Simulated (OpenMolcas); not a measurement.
## Multiconfigurational calculation, with input and output: Nb³⁺ complex

- system: Nb³⁺ with 6 ligands (OH; octahedron, 2.15 Å), neutralised by 6 outer point charges of +0.5 e, whose field is part of the energies.
- method: state-averaged SS-CASPT2, IPEA shift 0.25, imaginary shift 0.1 hartree, closed shells 4s 4p of the metal and the valence shells of the ligands correlated, active space 2 electrons in the shell 4d, basis ANO-RCC-VDZP on the metal and ANO-RCC-VDZP on the ligands, DKH2 scalar Hamiltonian, spin-orbit coupling by RASSI with atomic mean-field integrals (OpenMolcas)

### Results in brief

- outcome: converged
- energy of the lowest spin-free term: −4272.33662 hartree
- energy of the lowest spin-orbit level: −4272.33856 hartree
- CASPT2 correlation energy: −1.6157 hartree
- largest spread among components of a term: 75.0 cm⁻¹
- lowest reference weight: 0.623
- hardware: 1 thread of Arm Neoverse V1, 24 GiB of memory available, shared host
- wall time: 2.1 min
- peak memory: 0.38 GiB

### Remarks

The components of ³ (unassigned), which symmetry makes degenerate, are split by 75 cm⁻¹ in CASPT2, and those of 2 more by over 50 cm⁻¹. This is an artefact; the levels of such states rest on averages and are uncertain by about as much. Limits: orbital doublet at a regular site, Jahn-Teller distortion not allowed for; distances are set from ionic radii, not optimised.

### The input
```
&GATEWAY
Coord
13

Nb 0.0 0.0 0.0
O 2.150000 0.000000 0.000000
H 2.559940 0.879119 0.000000
O 0.000000 2.150000 0.000000
H 0.000000 2.559940 0.879119
O -2.150000 0.000000 0.000000
H -2.559940 -0.879119 0.000000
O 0.000000 -2.150000 0.000000
H 0.000000 -2.559940 -0.879119
O 0.000000 0.000000 2.150000
H 0.879119 0.000000 2.559940
O 0.000000 0.000000 -2.150000
H -0.879119 0.000000 -2.559940
Basis=Nb.ANO-RCC-VDZP,H.ANO-RCC-VDZP,O.ANO-RCC-VDZP
Group=XYZ
NoMove
AngMom=0.0 0.0 0.0
AMFI
RICD
XField
3 Angstrom 0
5.150000 0.000000 0.000000 0.500000
0.000000 5.150000 0.000000 0.500000
0.000000 0.000000 5.150000 0.500000
&SEWARD
&RASSCF
FileOrb=start.orb
Symmetry=1
Spin=3
nActEl=2 0 0
Inactive=24 24
Ras2=5 0
CIRoot=10 10 1
SDav=10
CIMx=300
Iter=150 100
PrWF=0.3
OrbListing=Nothing
MaxOrb=0
LevShft=1.0
>>> COPY $Project.JobIph JOB001
&RASSCF
FileOrb=start.orb
Symmetry=1
Spin=1
nActEl=2 0 0
Inactive=24 24
Ras2=5 0
CIRoot=15 15 1
SDav=15
CIMx=300
Iter=150 100
PrWF=0.3
OrbListing=Nothing
MaxOrb=0
LevShft=1.0
>>> COPY $Project.JobIph JOB002
&RASSI
NrOfJobIphs=2 10 15
1 2 3 4 5 6 7 8 9 10
1 2 3 4 5 6 7 8 9 10 11 12 13 14 15
IphNames
JOB001
JOB002
EJob
SpinOrbit
DIPRint=1.0
SOCoupling=1000.0
Subsets=2
Property=9
'ANGMOM' 1 'ANGMOM' 2 'ANGMOM' 3 'MLTPL  1' 1 'MLTPL  1' 2 'MLTPL  1' 3
'AMFI' 1 'AMFI' 2 'AMFI' 3
SOProperty=3
'ANGMOM' 1 'ANGMOM' 2 'ANGMOM' 3
>>> COPY JOB001 $Project.JobIph
&CASPT2
Multistate=10 1 2 3 4 5 6 7 8 9 10
NoMult
Frozen=11 9
IPEA=0.25
Imaginary=0.1
MaxIter=60
WThr=0.0 0.3 0.05
PrWF=0.5
NoMix
>>> COPY JOB002 $Project.JobIph
&CASPT2
Multistate=15 1 2 3 4 5 6 7 8 9 10 11 12 13 14 15
NoMult
Frozen=11 9
IPEA=0.25
Imaginary=0.1
MaxIter=60
WThr=0.0 0.3 0.05
PrWF=0.5
NoMix
```

The file start.orb holds starting orbitals from an earlier step. A driver script formed the levels outside the program, from RASSI's spin-orbit matrix and the CASPT2 energies (for multi-state variants, the effective Hamiltonian), averaged over the components of each term or state. The log and the time are those of the CASPT2 step.

Run as:
```bash
OMP_NUM_THREADS=1 MOLCAS_MEM=2457 MOLCAS_PROJECT=a pymolcas a.inp > a.log  # once for each step of the input, in one work folder
```

### Log (extracts)
```
--- CASPT2 ---
Orbital specifications:
      -----------------------

      Symmetry species                           1   2
                                                ag  au
      Frozen orbitals                           11   9
      Inactive orbitals                         13  15
      Active orbitals                            5   0
      Secondary orbitals                        49  55
      Deleted orbitals                           0   0
      Number of basis functions                 78  79
Type of calculation                        SS-CASPT2
      Fock operator                              state-specific
      IPEA shift                                 0.25
      Real shift                                 0.00
      Imaginary shift                            0.10
      The input orbitals will be transformed to quasi-canonical
Reference energy:       -4270.7209172908
      E2 (Non-variational):      -1.6139902653
      Shift correction:          -0.0018376394
      E2 (Variational):          -1.6158279047
      Total energy:           -4272.3367451955
      Residual norm:              0.0000003772
      Reference weight:           0.67156
      Contributions to the CASPT2 correlation energy
      Active & Virtual Only:         -0.0047293762
      One Inactive Excited:          -0.1037356413
      Two Inactive Excited:          -1.5055252478
Reference energy:       -4270.7209172908
      E2 (Non-variational):      -1.6137468968
      Shift correction:          -0.0018360088
      E2 (Variational):          -1.6155829056
      Total energy:           -4272.3365001963
      Residual norm:              0.0000007246
      Reference weight:           0.67165
      Contributions to the CASPT2 correlation energy
      Active & Virtual Only:         -0.0047288627
      One Inactive Excited:          -0.1034932021
      Two Inactive Excited:          -1.5055248320
::    CASPT2 Root  1     Total energy:  -4272.33674520
::    CASPT2 Root  2     Total energy:  -4272.33650020
::    CASPT2 Root  3     Total energy:  -4272.33501365
::    CASPT2 Root  4     Total energy:  -4272.25458401
::    CASPT2 Root  5     Total energy:  -4272.25410663
::    CASPT2 Root  6     Total energy:  -4272.25376484
::    CASPT2 Root  7     Total energy:  -4272.23590626
::    CASPT2 Root  8     Total energy:  -4272.23106274
::    CASPT2 Root  9     Total energy:  -4272.23110714
::    CASPT2 Root 10     Total energy:  -4272.16489048
--- CASPT2 ---
Orbital specifications:
      -----------------------

      Symmetry species                           1   2
                                                ag  au
      Frozen orbitals                           11   9
      Inactive orbitals                         13  15
      Active orbitals                            5   0
      Secondary orbitals                        49  55
      Deleted orbitals                           0   0
      Number of basis functions                 78  79
Type of calculation                        SS-CASPT2
      Fock operator                              state-specific
      IPEA shift                                 0.25
      Real shift                                 0.00
      Imaginary shift                            0.10
      The input orbitals will be transformed to quasi-canonical
Reference energy:       -4270.6773991246
      E2 (Non-variational):      -1.6279615162
      Shift correction:          -0.0018752084
      E2 (Variational):          -1.6298367246
      Total energy:           -4272.3072358491
      Residual norm:              0.0000009176
      Reference weight:           0.66739
      Contributions to the CASPT2 correlation energy
      Active & Virtual Only:         -0.0089351485
      One Inactive Excited:          -0.1090770395
      Two Inactive Excited:          -1.5099493282
Reference energy:       -4270.6745859760
      E2 (Non-variational):      -1.6273809845
      Shift correction:          -0.0019688074
      E2 (Variational):          -1.6293497919
      Total energy:           -4272.3039357679
      Residual norm:              0.0000005851
      Reference weight:           0.66740
      Contributions to the CASPT2 correlation energy
      Active & Virtual Only:         -0.0086764475
      One Inactive Excited:          -0.1091522410
      Two Inactive Excited:          -1.5095522960
::    CASPT2 Root  1     Total energy:  -4272.30723585
::    CASPT2 Root  2     Total energy:  -4272.30393577
::    CASPT2 Root  3     Total energy:  -4272.30385607
::    CASPT2 Root  4     Total energy:  -4272.30289956
::    CASPT2 Root  5     Total energy:  -4272.30267086
::    CASPT2 Root  6     Total energy:  -4272.26666872
::    CASPT2 Root  7     Total energy:  -4272.23772807
::    CASPT2 Root  8     Total energy:  -4272.23793601
::    CASPT2 Root  9     Total energy:  -4272.23594044
::    CASPT2 Root 10     Total energy:  -4272.23247565
::    CASPT2 Root 11     Total energy:  -4272.23037499
::    CASPT2 Root 12     Total energy:  -4272.23023688
::    CASPT2 Root 13     Total energy:  -4272.15627380
::    CASPT2 Root 14     Total energy:  -4272.15639705
::    CASPT2 Root 15     Total energy:  -4272.13463030
```

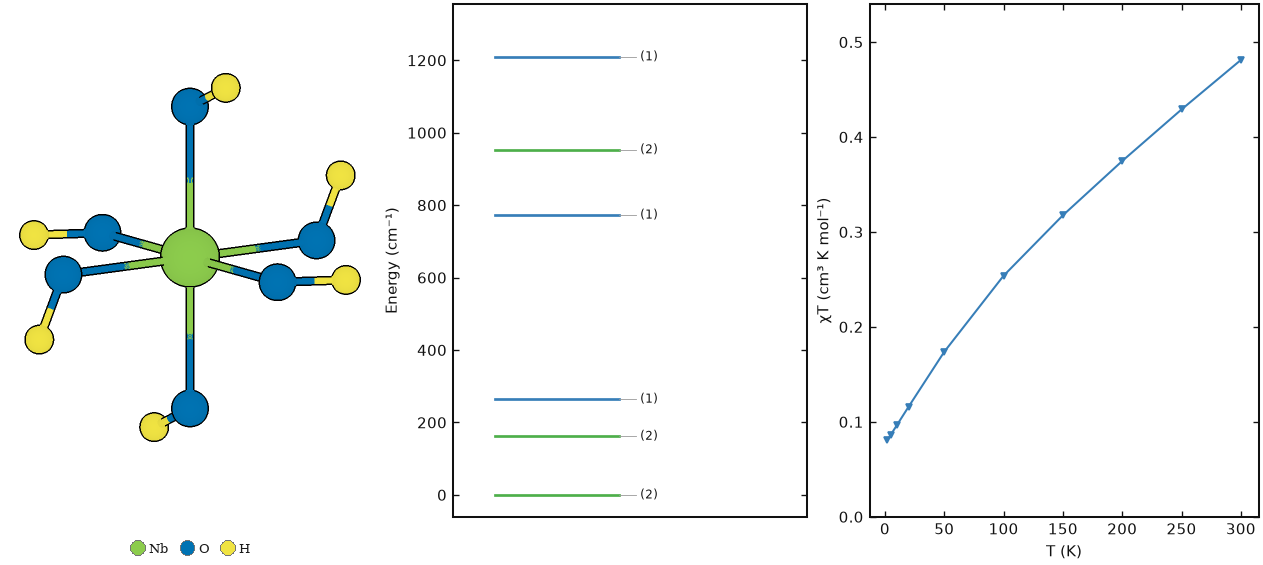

*Nb³⁺ (4d²) with 6 ligands, OH⁻, at 2.15 Å (arrangement: octahedron, Ci), neutralised by outer point charges of +0.5 e, and its levels and susceptibility. Labels give the representation in O, Td, D4 or D3 as the site allows (double group for half-integer spin) where it could be assigned and, in brackets, the degeneracy; spin-free states, where drawn, share the zero of the spin-orbit levels. Powder susceptibility by Van Vleck's formula.*

The ground level is doubly degenerate, 100 % from states of spin multiplicity 3. Its principal g values are 0.00, 0.00 and 1.57, easy-axis. The next level lies at 162 cm⁻¹. χT is 0.0806 cm³ K mol⁻¹ at 2 K and 0.481 at 300 K, an effective moment of 1.96 μB.
